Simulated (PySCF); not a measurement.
# PtCl6 (-2): NMR shieldings

Wanted: NMR shieldings for PtCl6 (-2) (`[Cl][Pt-2]([Cl])([Cl])([Cl])([Cl])[Cl]`).

Computed with PySCF 2.14.0 and routines of our own; the level stands in each step. Atoms count from 0.

3 further runs of the same task are left out: 3 for a basis unfit for spin-orbit shieldings.

## Step 1: The system as given

7 atoms, charge -2, multiplicity 1; geometry from: GFN2-xTB.

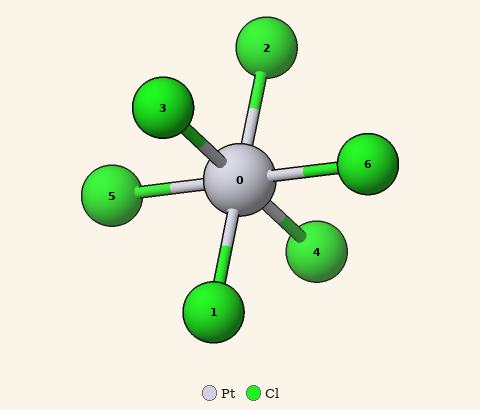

The starting geometry (platinum light grey, chlorine green); sticks join atoms by distance alone.

## Step 2: NMR shieldings: PBE/x2c-SVPall-2c Pt:us-x2c-SVPall-2c, spin-free

What the job is given:

```
{"job": {"xc": "PBE", "basis": {"default": "x2c-SVPall-2c", "Pt": "us-x2c-SVPall-2c"}, "rel": "sf", "kind": "hnmr"}, "charge": -2, "multiplicity": 1}
Pt     0.002290     0.001770     0.000790
Cl    -0.022660    -0.011150     2.351880
Cl     0.018300     0.008390    -2.349300
Cl     2.353480     0.005540     0.019300
Cl    -2.345940    -0.007270    -0.021170
Cl    -0.007940     2.354020     0.009760
Cl     0.002470    -2.351310    -0.011270
```

Method: PBE/x2c-SVPall-2c Pt:us-x2c-SVPall-2c GIAO NMR shielding, spin-free X2C, Gaussian nuclei, gas phase.

Launch:

```
OMP_NUM_THREADS=1 python heavy_run.py task.json out
```

This one command runs all jobs of the session in turn.

Standard output:

```text
spin-free SCF
coarse grid: 46832 points
cycle   1  E = -21180.5934281382  dE =  1.725e+00  |g| = 3.556e+00  |ddm| = 2.876e+01
cycle   2  E = -21173.1302133857  dE =  7.463e+00  |g| = 7.993e+00  |ddm| = 1.380e+01
cycle   3  E = -21181.3638843987  dE = -8.234e+00  |g| = 2.655e+00  |ddm| = 1.128e+01
cycle   4  E = -21181.7838523589  dE = -4.200e-01  |g| = 1.722e+00  |ddm| = 4.544e+00
cycle   5  E = -21182.9280174505  dE = -1.144e+00  |g| = 7.869e-01  |ddm| = 3.515e+00
cycle   6  E = -21183.0430317932  dE = -1.150e-01  |g| = 2.296e-01  |ddm| = 5.499e-01
cycle   7  E = -21183.0475642934  dE = -4.533e-03  |g| = 1.598e-01  |ddm| = 3.505e-01
cycle   8  E = -21183.0532750345  dE = -5.711e-03  |g| = 7.355e-02  |ddm| = 2.844e-01
cycle   9  E = -21183.0544981708  dE = -1.223e-03  |g| = 2.081e-02  |ddm| = 8.930e-02
cycle  10  E = -21183.0545837240  dE = -8.555e-05  |g| = 1.785e-03  |ddm| = 1.666e-02
cycle  11  E = -21183.0545844579  dE = -7.339e-07  |g| = 1.189e-03  |ddm| = 4.228e-03
final grid: 86072 points
cycle  12  E = -21183.0938740515  dE = -9.760e-06  |g| = 3.113e-03  |ddm| = 5.370e-03
cycle  13  E = -21183.0938637593  dE =  1.029e-05  |g| = 7.063e-03  |ddm| = 1.108e-02
cycle  14  E = -21183.0938750585  dE = -1.130e-05  |g| = 1.837e-03  |ddm| = 8.687e-03
cycle  15  E = -21183.0938752637  dE = -2.052e-07  |g| = 1.285e-03  |ddm| = 2.507e-03
cycle  16  E = -21183.0938756440  dE = -3.803e-07  |g| = 3.408e-04  |ddm| = 1.826e-03
cycle  17  E = -21183.0938756745  dE = -3.052e-08  |g| = 1.409e-05  |ddm| = 4.580e-04
cycle  18  E = -21183.0938756746  dE = -9.459e-11  |g| = 2.326e-06  |ddm| = 1.696e-05
converged SCF energy = -21183.0938756746
check of the scalar solution
cycle   1  E = -21183.0938756748  dE = -2.118e+04  |FDS-SDF| = 3.686e+00
cycle   2  E = -21183.1051368217  dE = -1.126e-02  |FDS-SDF| = 6.796e-03
cycle   3  E = -21183.1051367554  dE =  6.627e-08  |FDS-SDF| = 1.790e-03
cycle   4  E = -21183.1051355048  dE =  1.251e-06  |FDS-SDF| = 2.889e-03
cycle   5  E = -21183.1051369291  dE = -1.424e-06  |FDS-SDF| = 2.854e-04
cycle   6  E = -21183.1051369476  dE = -1.846e-08  |FDS-SDF| = 5.675e-05
converged, E = -21183.1051369476

Field gradients (au) and densities at the nuclei (bohr^-3)
atom        Vxx        Vyy        Vzz        centre      nuclear mean
  0 Pt     0.3533     1.3969    -1.7502    1744496.937    1692975.663
  1 Cl    -1.6129    -1.6134     3.2263       3055.569       3055.528
  2 Cl    -1.6155    -1.6161     3.2316       3055.569       3055.528
  3 Cl    -1.6097    -1.6103     3.2200       3055.568       3055.527
  4 Cl    -1.6175    -1.6177     3.2351       3055.568       3055.527
  5 Cl    -1.6147    -1.6151     3.2298       3055.570       3055.529
  6 Cl    -1.6170    -1.6171     3.2341       3055.571       3055.530
without picture change
  0 Pt                          -1.1902                   4660233.543

Core orbital energies (eV)
atom   shell        mean    spread
  0 Pt 1s       -78127.008   0.000
  0 Pt 2s       -13719.017   0.000
  0 Pt 3s        -3219.113   0.000
  0 Pt 4s         -686.914   0.000
  0 Pt 5s          -95.769   0.000
  0 Pt 2p       -11941.293   0.588
  0 Pt 3p        -2698.288   0.048
  0 Pt 4p         -515.018   0.006
  0 Pt 5p          -50.532   0.002
  0 Pt 3d        -2109.515   0.033
  0 Pt 4d         -300.056   0.194
  0 Pt 4f          -63.950   0.258
  1 Cl 1s        -2736.849   0.000
  1 Cl 2s         -241.274   0.000
  1 Cl 2p         -180.333   0.268
  2 Cl 1s        -2736.851   0.000
  2 Cl 2s         -241.276   0.000
  2 Cl 2p         -180.335   0.268
  3 Cl 1s        -2736.847   0.000
  3 Cl 2s         -241.272   0.000
  3 Cl 2p         -180.331   0.267
  4 Cl 1s        -2736.852   0.000
  4 Cl 2s         -241.278   0.000
  4 Cl 2p         -180.336   0.269
  5 Cl 1s        -2736.854   0.000
  5 Cl 2s         -241.278   0.000
  5 Cl 2p         -180.337   0.268
  6 Cl 1s        -2736.850   0.000
  6 Cl 2s         -241.275   0.000
  6 Cl 2p         -180.333   0.268

Shielding tensors (ppm)
atom      isotropic    diamagn.    paramagn.     s11        s22        s33       span
  0 Pt      296.75     9592.06    -9295.30     285.45     293.01     311.79      26.35
  1 Cl      799.33     1148.72     -349.39     658.18     662.73    1077.09     418.91
  2 Cl      798.40     1148.73     -350.33     656.97     661.54    1076.69     419.72
  3 Cl      801.64     1148.72     -347.09     662.24     665.33    1077.33     415.09
  4 Cl      798.65     1148.74     -350.09     658.32     661.48    1076.17     417.85
  5 Cl      797.82     1148.71     -350.90     657.30     658.72    1077.43     420.12
  6 Cl      794.20     1148.71     -354.51     652.10     653.54    1076.98     424.88
```

Wall time 59 s (1 thread of Arm Neoverse V2, shared host); peak memory 1.4 GiB.

## Step 3: NMR shieldings: PBE/x2c-SVPall-2c Pt:us-x2c-SVPall-2c in water, spin-free

What the job is given:

```
{"job": {"xc": "PBE", "basis": {"default": "x2c-SVPall-2c", "Pt": "us-x2c-SVPall-2c"}, "rel": "sf", "solvent": "water", "kind": "hnmr"}, "charge": -2, "multiplicity": 1}
Pt     0.002290     0.001770     0.000790
Cl    -0.022660    -0.011150     2.351880
Cl     0.018300     0.008390    -2.349300
Cl     2.353480     0.005540     0.019300
Cl    -2.345940    -0.007270    -0.021170
Cl    -0.007940     2.354020     0.009760
Cl     0.002470    -2.351310    -0.011270
```

Level: PBE/x2c-SVPall-2c Pt:us-x2c-SVPall-2c GIAO NMR shielding, spin-free X2C, Gaussian nuclei, IEF-PCM water.

Standard output:

```text
spin-free SCF
coarse grid: 46832 points
cycle   1  E = -21180.8724032397  dE =  1.447e+00  |g| = 3.552e+00  |ddm| = 2.876e+01
cycle   2  E = -21173.7781963079  dE =  7.094e+00  |g| = 7.879e+00  |ddm| = 1.373e+01
cycle   3  E = -21182.3595592410  dE = -8.581e+00  |g| = 2.287e+00  |ddm| = 1.117e+01
cycle   4  E = -21183.3386950983  dE = -9.791e-01  |g| = 2.019e-01  |ddm| = 2.025e+00
cycle   5  E = -21183.3397992235  dE = -1.104e-03  |g| = 1.944e-01  |ddm| = 5.194e-01
cycle   6  E = -21183.3482323232  dE = -8.433e-03  |g| = 3.192e-02  |ddm| = 2.500e-01
cycle   7  E = -21183.3483487589  dE = -1.164e-04  |g| = 1.631e-02  |ddm| = 3.634e-02
cycle   8  E = -21183.3484056922  dE = -5.693e-05  |g| = 4.890e-03  |ddm| = 2.144e-02
cycle   9  E = -21183.3484115794  dE = -5.887e-06  |g| = 5.929e-04  |ddm| = 6.771e-03
final grid: 86072 points
cycle  10  E = -21183.3876980394  dE = -1.087e-05  |g| = 2.110e-03  |ddm| = 3.442e-03
cycle  11  E = -21183.3876971942  dE =  8.451e-07  |g| = 2.216e-03  |ddm| = 3.698e-03
cycle  12  E = -21183.3876976339  dE = -4.397e-07  |g| = 1.782e-03  |ddm| = 4.011e-03
cycle  13  E = -21183.3876980475  dE = -4.136e-07  |g| = 1.006e-03  |ddm| = 1.949e-03
cycle  14  E = -21183.3876982665  dE = -2.190e-07  |g| = 1.064e-04  |ddm| = 1.007e-03
cycle  15  E = -21183.3876982694  dE = -2.852e-09  |g| = 7.754e-06  |ddm| = 1.348e-04
converged SCF energy = -21183.3876982694
check of the scalar solution
cycle   1  E = -21183.3876982693  dE = -2.118e+04  |FDS-SDF| = 3.686e+00
cycle   2  E = -21183.3989548120  dE = -1.126e-02  |FDS-SDF| = 6.792e-03
cycle   3  E = -21183.3989547717  dE =  4.032e-08  |FDS-SDF| = 1.737e-03
cycle   4  E = -21183.3989537377  dE =  1.034e-06  |FDS-SDF| = 2.646e-03
cycle   5  E = -21183.3989549185  dE = -1.181e-06  |FDS-SDF| = 2.752e-04
cycle   6  E = -21183.3989549348  dE = -1.637e-08  |FDS-SDF| = 5.421e-05
converged, E = -21183.3989549348

Field gradients (au) and densities at the nuclei (bohr^-3)
atom        Vxx        Vyy        Vzz        centre      nuclear mean
  0 Pt     0.3536     1.3978    -1.7514    1744497.769    1692976.470
  1 Cl    -1.5819    -1.5823     3.1641       3055.631       3055.590
  2 Cl    -1.5846    -1.5853     3.1700       3055.631       3055.590
  3 Cl    -1.5784    -1.5791     3.1575       3055.630       3055.589
  4 Cl    -1.5867    -1.5868     3.1735       3055.630       3055.589
  5 Cl    -1.5841    -1.5845     3.1686       3055.633       3055.592
  6 Cl    -1.5861    -1.5862     3.1723       3055.633       3055.592
without picture change
  0 Pt                          -1.1913                   4660235.805

Core orbital energies (eV)
atom   shell        mean    spread
  0 Pt 1s       -78134.842   0.000
  0 Pt 2s       -13726.853   0.000
  0 Pt 3s        -3226.952   0.000
  0 Pt 4s         -694.756   0.000
  0 Pt 5s         -103.620   0.000
  0 Pt 2p       -11949.129   0.588
  0 Pt 3p        -2706.127   0.048
  0 Pt 4p         -522.859   0.006
  0 Pt 5p          -58.387   0.003
  0 Pt 3d        -2117.353   0.036
  0 Pt 4d         -307.898   0.191
  0 Pt 4f          -71.794   0.255
  1 Cl 1s        -2744.782   0.000
  1 Cl 2s         -249.203   0.000
  1 Cl 3s          -18.754   0.000
  1 Cl 2p         -188.262   0.261
  2 Cl 1s        -2744.783   0.000
  2 Cl 2s         -249.205   0.000
  2 Cl 3s          -18.758   0.000
  2 Cl 2p         -188.264   0.261
  3 Cl 1s        -2744.780   0.000
  3 Cl 2s         -249.201   0.000
  3 Cl 3s          -18.752   0.000
  3 Cl 2p         -188.260   0.260
  4 Cl 1s        -2744.784   0.000
  4 Cl 2s         -249.206   0.000
  4 Cl 3s          -18.763   0.000
  4 Cl 2p         -188.265   0.262
  5 Cl 1s        -2744.785   0.000
  5 Cl 2s         -249.207   0.000
  5 Cl 3s          -18.754   0.000
  5 Cl 2p         -188.266   0.261
  6 Cl 1s        -2744.782   0.000
  6 Cl 2s         -249.203   0.000
  6 Cl 3s          -18.750   0.000
  6 Cl 2p         -188.262   0.261

Shielding tensors (ppm)
atom      isotropic    diamagn.    paramagn.     s11        s22        s33       span
  0 Pt      546.57     9593.13    -9046.56     536.28     543.16     560.27      23.99
  1 Cl      808.32     1148.64     -340.32     675.35     679.54    1070.06     394.71
  2 Cl      807.16     1148.64     -341.48     673.80     678.03    1069.65     395.85
  3 Cl      810.71     1148.64     -337.92     679.49     682.35    1070.30     390.81
  4 Cl      807.28     1148.66     -341.38     674.91     677.81    1069.12     394.21
  5 Cl      806.63     1148.63     -342.00     674.07     675.40    1070.40     396.33
  6 Cl      803.21     1148.63     -345.42     669.17     670.50    1069.95     400.78
```

It took 57 s on 1 thread of Arm Neoverse V2, shared host; peak memory 1.3 GiB.

## Step 4: NMR shieldings: PBE/x2c-SVPall-2c Pt:us-x2c-SVPall-2c in dichloromethane, spin-free

What the job is given:

```
{"job": {"xc": "PBE", "basis": {"default": "x2c-SVPall-2c", "Pt": "us-x2c-SVPall-2c"}, "rel": "sf", "solvent": "dichloromethane", "kind": "hnmr"}, "charge": -2, "multiplicity": 1}
Pt     0.002290     0.001770     0.000790
Cl    -0.022660    -0.011150     2.351880
Cl     0.018300     0.008390    -2.349300
Cl     2.353480     0.005540     0.019300
Cl    -2.345940    -0.007270    -0.021170
Cl    -0.007940     2.354020     0.009760
Cl     0.002470    -2.351310    -0.011270
```

Level: PBE/x2c-SVPall-2c Pt:us-x2c-SVPall-2c GIAO NMR shielding, spin-free X2C, Gaussian nuclei, IEF-PCM dichloromethane.

Standard output:

```text
spin-free SCF
coarse grid: 46832 points
cycle   1  E = -21180.8431457259  dE =  1.476e+00  |g| = 3.553e+00  |ddm| = 2.876e+01
cycle   2  E = -21173.6728468040  dE =  7.170e+00  |g| = 7.903e+00  |ddm| = 1.375e+01
cycle   3  E = -21182.3270865454  dE = -8.654e+00  |g| = 2.292e+00  |ddm| = 1.120e+01
cycle   4  E = -21183.3071263070  dE = -9.800e-01  |g| = 2.069e-01  |ddm| = 2.018e+00
cycle   5  E = -21183.3081271129  dE = -1.001e-03  |g| = 2.008e-01  |ddm| = 5.343e-01
cycle   6  E = -21183.3172360864  dE = -9.109e-03  |g| = 3.288e-02  |ddm| = 2.589e-01
cycle   7  E = -21183.3173573900  dE = -1.213e-04  |g| = 1.768e-02  |ddm| = 4.151e-02
cycle   8  E = -21183.3174267291  dE = -6.934e-05  |g| = 5.163e-03  |ddm| = 2.380e-02
cycle   9  E = -21183.3174332175  dE = -6.488e-06  |g| = 5.462e-04  |ddm| = 6.894e-03
final grid: 86072 points
cycle  10  E = -21183.3567205552  dE = -1.093e-05  |g| = 2.039e-03  |ddm| = 3.293e-03
cycle  11  E = -21183.3567200221  dE =  5.332e-07  |g| = 1.777e-03  |ddm| = 3.024e-03
cycle  12  E = -21183.3567200723  dE = -5.018e-08  |g| = 1.762e-03  |ddm| = 3.673e-03
cycle  13  E = -21183.3567205535  dE = -4.813e-07  |g| = 8.608e-04  |ddm| = 1.925e-03
cycle  14  E = -21183.3567207117  dE = -1.581e-07  |g| = 1.156e-04  |ddm| = 8.513e-04
cycle  15  E = -21183.3567207151  dE = -3.402e-09  |g| = 8.548e-06  |ddm| = 1.547e-04
converged SCF energy = -21183.3567207151
check of the scalar solution
cycle   1  E = -21183.3567207148  dE = -2.118e+04  |FDS-SDF| = 3.686e+00
cycle   2  E = -21183.3679778676  dE = -1.126e-02  |FDS-SDF| = 6.792e-03
cycle   3  E = -21183.3679778285  dE =  3.909e-08  |FDS-SDF| = 1.731e-03
cycle   4  E = -21183.3679768058  dE =  1.023e-06  |FDS-SDF| = 2.632e-03
cycle   5  E = -21183.3679779742  dE = -1.168e-06  |FDS-SDF| = 2.789e-04
cycle   6  E = -21183.3679779907  dE = -1.651e-08  |FDS-SDF| = 5.480e-05
converged, E = -21183.3679779907

Field gradients (au) and densities at the nuclei (bohr^-3)
atom        Vxx        Vyy        Vzz        centre      nuclear mean
  0 Pt     0.3536     1.3976    -1.7512    1744497.632    1692976.337
  1 Cl    -1.5873    -1.5877     3.1750       3055.620       3055.579
  2 Cl    -1.5902    -1.5908     3.1809       3055.619       3055.578
  3 Cl    -1.5839    -1.5845     3.1684       3055.619       3055.578
  4 Cl    -1.5922    -1.5923     3.1845       3055.618       3055.577
  5 Cl    -1.5895    -1.5899     3.1794       3055.621       3055.580
  6 Cl    -1.5917    -1.5917     3.1833       3055.622       3055.581
without picture change
  0 Pt                          -1.1912                   4660235.433

Core orbital energies (eV)
atom   shell        mean    spread
  0 Pt 1s       -78134.029   0.000
  0 Pt 2s       -13726.040   0.000
  0 Pt 3s        -3226.138   0.000
  0 Pt 4s         -693.942   0.000
  0 Pt 5s         -102.804   0.000
  0 Pt 2p       -11948.316   0.588
  0 Pt 3p        -2705.313   0.048
  0 Pt 4p         -522.045   0.006
  0 Pt 5p          -57.570   0.002
  0 Pt 3d        -2116.540   0.035
  0 Pt 4d         -307.084   0.192
  0 Pt 4f          -70.979   0.255
  1 Cl 1s        -2743.951   0.000
  1 Cl 2s         -248.374   0.000
  1 Cl 3s          -17.925   0.000
  1 Cl 2p         -187.432   0.262
  2 Cl 1s        -2743.953   0.000
  2 Cl 2s         -248.375   0.000
  2 Cl 3s          -17.929   0.000
  2 Cl 2p         -187.434   0.262
  3 Cl 1s        -2743.949   0.000
  3 Cl 2s         -248.372   0.000
  3 Cl 3s          -17.923   0.000
  3 Cl 2p         -187.431   0.261
  4 Cl 1s        -2743.954   0.000
  4 Cl 2s         -248.376   0.000
  4 Cl 3s          -17.935   0.000
  4 Cl 2p         -187.435   0.263
  5 Cl 1s        -2743.955   0.000
  5 Cl 2s         -248.377   0.000
  5 Cl 3s          -17.925   0.000
  5 Cl 2p         -187.436   0.262
  6 Cl 1s        -2743.952   0.000
  6 Cl 2s         -248.373   0.000
  6 Cl 3s          -17.921   0.000
  6 Cl 2p         -187.432   0.262

Shielding tensors (ppm)
atom      isotropic    diamagn.    paramagn.     s11        s22        s33       span
  0 Pt      505.53     9592.93    -9087.40     495.10     502.10     519.38      24.28
  1 Cl      806.82     1148.65     -341.83     672.38     676.59    1071.49     399.11
  2 Cl      805.64     1148.66     -343.02     670.78     675.04    1071.09     400.31
  3 Cl      809.21     1148.65     -339.44     676.52     679.39    1071.72     395.20
  4 Cl      805.77     1148.67     -342.90     671.91     674.83    1070.56     398.65
  5 Cl      805.13     1148.64     -343.51     671.11     672.45    1071.83     400.72
  6 Cl      801.63     1148.64     -347.01     666.08     667.43    1071.39     405.31
```

Run time: 57 s. Hardware: 1 thread of Arm Neoverse V2, shared host; peak memory 1.4 GiB.

## Step 5: Shieldings side by side

| run | Pt0 | Cl3 | Cl6 | Cl1 | Cl5 | Cl2 | Cl4 | time |
| --- | --- | --- | --- | --- | --- | --- | --- | --- |
| step 2, PBE/x2c-SVPall-2c Pt:us-x2c-SVPall-2c, spin-free | 296.8 | 801.6 | 794.2 | 799.3 | 797.8 | 798.4 | 798.7 | 59 s |
| step 3, PBE/x2c-SVPall-2c Pt:us-x2c-SVPall-2c in water, spin-free | 546.6 | 810.7 | 803.2 | 808.3 | 806.6 | 807.2 | 807.3 | 57 s |
| step 4, PBE/x2c-SVPall-2c Pt:us-x2c-SVPall-2c in dichloromethane, spin-free | 505.5 | 809.2 | 801.6 | 806.8 | 805.1 | 805.6 | 805.8 | 57 s |

## Step 6: Outcome

| quantity | value |
| --- | --- |
| shieldings (step 2, PBE/x2c-SVPall-2c Pt:us-x2c-SVPall-2c, spin-free) | Pt0 296.8, Cl1 799.3, Cl2 798.4, Cl3 801.6, Cl4 798.7, Cl5 797.8, Cl6 794.2 ppm |
| shieldings (step 3, PBE/x2c-SVPall-2c Pt:us-x2c-SVPall-2c in water, spin-free) | Pt0 546.6, Cl1 808.3, Cl2 807.2, Cl3 810.7, Cl4 807.3, Cl5 806.6, Cl6 803.2 ppm |
| shieldings (step 4, PBE/x2c-SVPall-2c Pt:us-x2c-SVPall-2c in dichloromethane, spin-free) | Pt0 505.5, Cl1 806.8, Cl2 805.6, Cl3 809.2, Cl4 805.8, Cl5 805.1, Cl6 801.6 ppm |

What this shows: In step 2 the highest level lies above zero, so the outer electrons are held by the basis. A continuum can't give the shift that close solvent molecules cause at an ion. Pt0 moves most between the runs, by 250 ppm; the labels say what changes from run to run. No run holds spin-orbit coupling, which is large for shieldings at and beside heavy atoms. The geometry comes from tight binding, which is rough for metal atoms, and these values hang on it.
